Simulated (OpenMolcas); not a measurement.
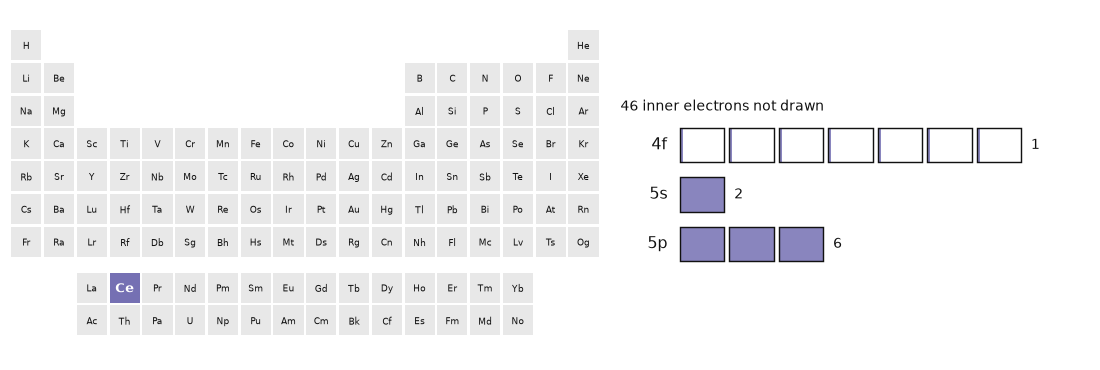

Left, the place of cerium in the periodic table; right, the outer shells of the leading configuration of the lowest level: a box for each of the 2l + 1 orbitals, shaded by the share of the shell that is filled, with the electron count at the right.

# Multiconfigurational calculation, with input and output: Ce³⁺ complex

- system: Ce³⁺ with 8 ligands (F; cube, 2.31 Å), embedded in SrF2 by model potentials and point charges, whose field is part of the energies.
- method: state-averaged CASSCF, active space 1 electron in the shell 4f, basis ANO-RCC-VDZP on the metal and ANO-RCC-VDZP on the ligands, DKH2 scalar Hamiltonian, spin-orbit coupling by RASSI with atomic mean-field integrals (OpenMolcas)

### Results in brief

```
                                 quantity                                                                 value
                                  outcome                                                             converged
      energy of the lowest spin-free term                                                   −9652.01323 hartree
    energy of the lowest spin-orbit level                                                   −9652.01896 hartree
largest spread among components of a term                                                              0.0 cm⁻¹
                                 hardware  1 thread of Arm Neoverse V1, 24 GiB of memory available, shared host
                                wall time                                                                  21 s
                              peak memory                                                               0.6 GiB
```

### Notes

To bear in mind: the geometry is set by hand, with no relaxation.

### The input
```
&GATEWAY
Basis set
Ce.ANO-RCC-VDZP.
Ce1 0.0 0.0 0.0 Angstrom
End of basis
Basis set
F.ANO-RCC-VDZP.
L1 1.333679 1.333679 1.333679 Angstrom
L2 1.333679 1.333679 -1.333679 Angstrom
L3 1.333679 -1.333679 1.333679 Angstrom
L4 1.333679 -1.333679 -1.333679 Angstrom
End of basis
Basis set
Sr.EMB-AIMP.Pascual.0s.0s.ECP.SrF2.
PseudoCharge
* 21 symmetry-unique lattice sites within 7.6 angstrom
End of basis
Basis set
F.EMB-AIMP.Pascual.0s.0s.ECP.SrF2.
PseudoCharge
* 40 symmetry-unique lattice sites within 7.6 angstrom
End of basis
Symmetry
XYZ
AngMom=0.0 0.0 0.0
AMFI
RICD
XField
1348 Angstrom 0
* Evjen-weighted lattice charges
&SEWARD
&RASSCF
FileOrb=start.orb
Symmetry=2
Spin=2
nActEl=1 0 0
Inactive=35 32
Ras2=0 7
CIRoot=7 7 1
SDav=7
CIMx=300
Iter=150 100
PrWF=0.3
OrbListing=Nothing
MaxOrb=0
LevShft=1.0
>>> COPY $Project.JobIph JOB001
&RASSI
NrOfJobIphs=1 7
1 2 3 4 5 6 7
IphNames
JOB001
EJob
SpinOrbit
DIPRint=1.0
SOCoupling=1000.0
Subsets=2
Property=9
'ANGMOM' 1 'ANGMOM' 2 'ANGMOM' 3 'MLTPL  1' 1 'MLTPL  1' 2 'MLTPL  1' 3
'AMFI' 1 'AMFI' 2 'AMFI' 3
SOProperty=3
'ANGMOM' 1 'ANGMOM' 2 'ANGMOM' 3
```

The file start.orb holds starting orbitals from an earlier step. A driver script formed the levels outside the program, from RASSI's spin-orbit matrix and the active-space energies, averaged over the components of each term or state.

Run as:
```bash
OMP_NUM_THREADS=1 MOLCAS_MEM=2457 MOLCAS_PROJECT=a pymolcas a.inp > a.log  # once for each step of the input, in one work folder
```

### Output (extracts)
```
--- SEWARD ---
Basis set label: CE.ANO-RCC...7S6P4D2F1G.

      Electronic valence basis set:
      ------------------
      Associated Effective Charge  58.000000 au
      Associated Actual Charge     58.000000 au
      Nuclear Model: Point charge

      Shell  nPrim  nBasis  Cartesian Spherical Contaminant
         s      25       7        X
         p      22       6        X
         d      15       4                 X
         f      11       2                 X
         g       4       1                 X
                  Relativistic Douglas-Kroll-Hess integrals:
                    - DKH order of Hamiltonian: 2
                    - DKH order of Properties : 0
                  Atomic mean-field integrals
--- RASSCF ---
Wave function specifications:
      -----------------------------

      Number of closed shell electrons         134
      Number of electrons in active shells       1
      Max number of holes in RAS1 space          0
      Max nr of electrons in RAS3 space          0
      Number of inactive orbitals               67
      Number of active orbitals                  7
      Number of secondary orbitals             106
      Spin quantum number                      0.5
      State symmetry                             2
Orbital specifications:
      -----------------------

      Symmetry species                           1   2
                                                ag  au
      Frozen orbitals                            0   0
      Inactive orbitals                         35  32
      Active orbitals                            0   7
      RAS1 orbitals                              0   0
      RAS2 orbitals                              0   7
      RAS3 orbitals                              0   0
      Secondary orbitals                        57  49
      Deleted orbitals                           0   0
      Number of basis functions                 92  88
      Number of CSFs                             7
      Number of root(s) required                 7
      Iter CI   SX   CI       RASSCF       Energy    max ROT     max BLB   max BLB  Level Ln srch  Step   QN
          iter iter root      energy       change     param      element    value   shift minimum  type update
 Nr of preliminary CI iterations:   1
      Total energies have been shifted. Add                -9000.00 au
        1   1    9    0  -651.12011576    0.00E+00  -5.05E-02   30  81 2 -3.10E-01*  0.69   0.00    SX    NO
        2   1    9    0  -651.93384304   -8.14E-01* -1.49E-02   30  36 1 -5.44E-02*  0.81   0.00    SX    NO
        3   1    9    0  -651.99311597   -5.93E-02* -6.47E-03   30  36 1 -2.41E-02*  0.85   0.00    SX    NO
        4   1    8    0  -652.00601564   -1.29E-02*  3.45E-03   30  36 1 -1.30E-02*  0.87   0.00    SX    NO
        5   1    8    0  -652.00971003   -3.69E-03* -3.90E-03   30  36 1 -6.81E-03*  0.87   2.20    LS   YES
        6   1    8    0  -652.01127570   -1.57E-03*  7.70E-04   10  47 2 -3.58E-03*  0.88   1.06    QN   YES
        7   1    7    0  -652.01136791   -9.22E-05*  4.90E-04   10  47 2 -1.59E-03*  0.88   1.64    LS   YES
        8   1    7    0  -652.01138426   -1.64E-05* -3.76E-04   12  36 2 -8.40E-04*  0.88   1.00    QN   YES
        9   1    7    0  -652.01139345   -9.19E-06*  2.22E-04   12  36 2 -5.05E-04*  0.88   1.40    QN   YES
       10   1    6    0  -652.01139554   -2.09E-06*  1.08E-04   12  36 2 -2.02E-04*  0.88   1.29    QN   YES
       11   1    6    0  -652.01139589   -3.46E-07*  3.57E-05   10  47 2  7.18E-05   0.88   1.32    QN   YES
       12   1    5    0  -652.01139594   -5.05E-08*  1.57E-05   12  49 2  2.14E-05   0.88   1.24    QN   YES
       13   1    4    0  -652.01139594   -3.61E-09   2.36E-05   29  80 2 -7.19E-06   0.88   2.50    LS   YES
      Convergence after 13 iterations
       14   1    4    0  -652.01139594    4.96E-09   2.36E-05   12  49 2 -2.56E-05   0.88   2.50    LS   YES
      Natural orbitals and occupation numbers for root  1
      sym 2:  -0.000000   0.000000   1.000000  -0.000000  -0.000000   0.000000   0.000000
      Natural orbitals and occupation numbers for root  2
      sym 2:   1.000000  -0.000000   0.000000   0.000000   0.000000  -0.000000   0.000000
      Natural orbitals and occupation numbers for root  3
      sym 2:  -0.000000   0.000000  -0.000000  -0.000000   1.000000   0.000000  -0.000000
::    RASSCF root number  1 Total energy:  -9652.01323139
::    RASSCF root number  2 Total energy:  -9652.01323139
::    RASSCF root number  3 Total energy:  -9652.01323139
::    RASSCF root number  4 Total energy:  -9652.01262774
::    RASSCF root number  5 Total energy:  -9652.01262774
::    RASSCF root number  6 Total energy:  -9652.01262774
::    RASSCF root number  7 Total energy:  -9652.00219414
--- RASSI ---
SPIN-FREE ENERGIES:
  (Shifted by EMIN (a.u.) =      -9652.0132313929)

 SF State       Relative EMIN(au)   Rel lowest level(eV)    D:o, cm**(-1)

     1             0.0000000000        0.0000000000              0.0000
     2             0.0000000000        0.0000000000              0.0000
     3             0.0000000000        0.0000000000              0.0000
     4             0.0006036495        0.0164261406            132.4858
     5             0.0006036495        0.0164261406            132.4858
     6             0.0006036495        0.0164261406            132.4858
     7             0.0110372497        0.3003388641           2422.3963
     Dipole printing threshold changed to   1.00000000E+00
Eigenvalues of complex Hamiltonian:
   -----------------------------------
  (Shifted by EMIN (a.u.) =      -9652.0132313929)

 SO State       Relative EMIN(au)   Rel lowest level(eV)    D:o, cm**(-1)

     1            -0.0057326786        0.0000000012              0.0000
     2            -0.0057326786        0.0000000012              0.0000
     3            -0.0057326787        0.0000000000              0.0000
     4            -0.0057326787        0.0000000000              0.0000
     5            -0.0035281276        0.0599888899            483.8430
     6            -0.0035281276        0.0599888899            483.8430
     7             0.0048487599        0.2879356119           2322.3573
     8             0.0048487599        0.2879356119           2322.3573
     9             0.0048487599        0.2879356111           2322.3573
    10             0.0048487599        0.2879356111           2322.3573
    11             0.0051180207        0.2952625716           2381.4532
    12             0.0051180207        0.2952625716           2381.4532
    13             0.0130261427        0.5104535349           4117.0854
    14             0.0130261427        0.5104535349           4117.0854
Weights of the five most important spin-orbit-free states for each spin-orbit state.

 SO State  Total energy (au)           Spin-free states, spin, and weights
 -------------------------------------------------------------------------------------------------------
    1        -0.005733       6 0.5  0.2688    5 0.5  0.2145    2 0.5  0.1905    1 0.5  0.1580    4 0.5  0.1312
    2        -0.005733       6 0.5  0.2688    5 0.5  0.2145    2 0.5  0.1905    1 0.5  0.1580    4 0.5  0.1312
    3        -0.005733       4 0.5  0.2785    3 0.5  0.2200    5 0.5  0.1951    6 0.5  0.1409    1 0.5  0.0990
    4        -0.005733       4 0.5  0.2785    3 0.5  0.2200    5 0.5  0.1951    6 0.5  0.1409    1 0.5  0.0990
    5        -0.003528       3 0.5  0.2933    2 0.5  0.2933    1 0.5  0.2933    7 0.5  0.1201    6 0.5  0.0000
    6        -0.003528       3 0.5  0.2933    2 0.5  0.2933    1 0.5  0.2933    7 0.5  0.1201    6 0.5  0.0000
    7         0.004849       3 0.5  0.3375    1 0.5  0.1739    4 0.5  0.1681    5 0.5  0.1381    2 0.5  0.1031
    8         0.004849       3 0.5  0.3376    1 0.5  0.1739    4 0.5  0.1681    5 0.5  0.1380    2 0.5  0.1030
    9         0.004849       2 0.5  0.3066    1 0.5  0.2358    6 0.5  0.1776    5 0.5  0.1189    4 0.5  0.0889
   10         0.004849       2 0.5  0.3066    1 0.5  0.2358    6 0.5  0.1776    5 0.5  0.1190    4 0.5  0.0889
   11         0.005118       6 0.5  0.3333    5 0.5  0.3333    4 0.5  0.3333    2 0.5  0.0000    3 0.5  0.0000
   12         0.005118       6 0.5  0.3333    5 0.5  0.3333    4 0.5  0.3333    2 0.5  0.0000    3 0.5  0.0000
```

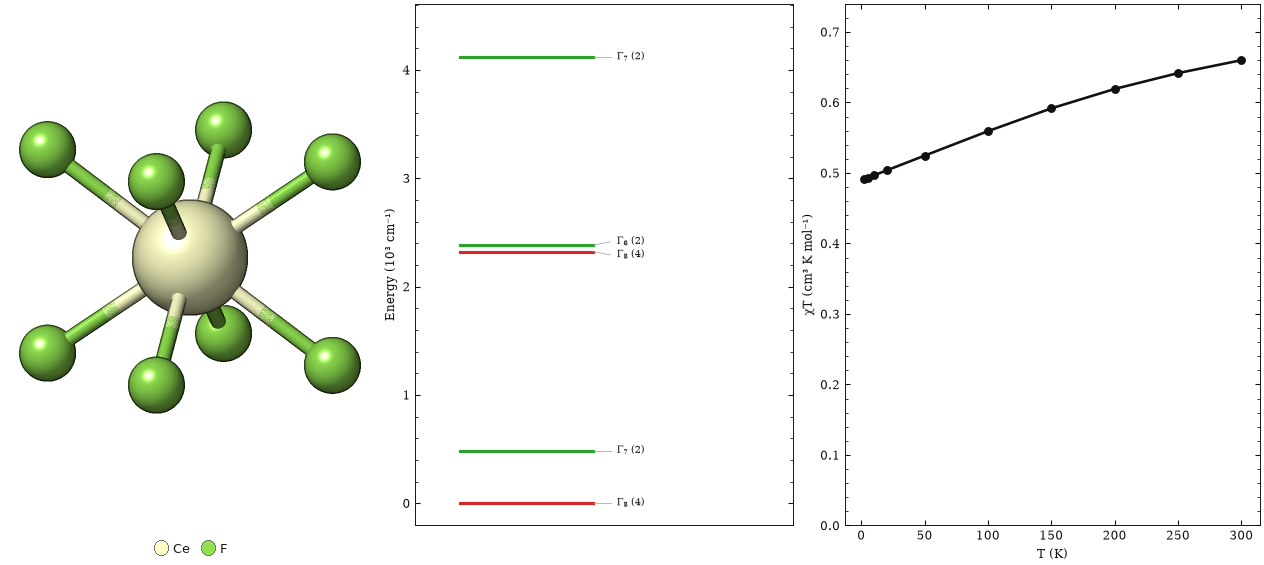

Ce³⁺ (4f) as a dopant in SrF₂, a cluster with its 8 nearest F⁻ at 2.310 Å (cube) embedded in model potentials and point charges; the geometry was set, not optimised, and its levels and susceptibility. Labels give the representation in O, Td, D4 or D3 as the site allows (double group for half-integer spin) where it could be assigned and, in brackets, the degeneracy; spin-free states, where drawn, share the zero of the spin-orbit levels. Powder susceptibility by Van Vleck's formula. The ground level is Γ₈, 4-fold degenerate, 100 % from states of spin multiplicity 2, effective J = 2.50, with |mJ| = 1/2 the largest share (50 %). The next level lies at 484 cm⁻¹ (Γ₇). The lowest J multiplet spreads over 484 cm⁻¹. χT is 0.491 cm³ K mol⁻¹ at 2 K and 0.660 at 300 K, an effective moment of 2.30 μB. The active orbitals hold 98 to 99 % metal character (Löwdin), and the Mulliken charge of the metal is +2.31.
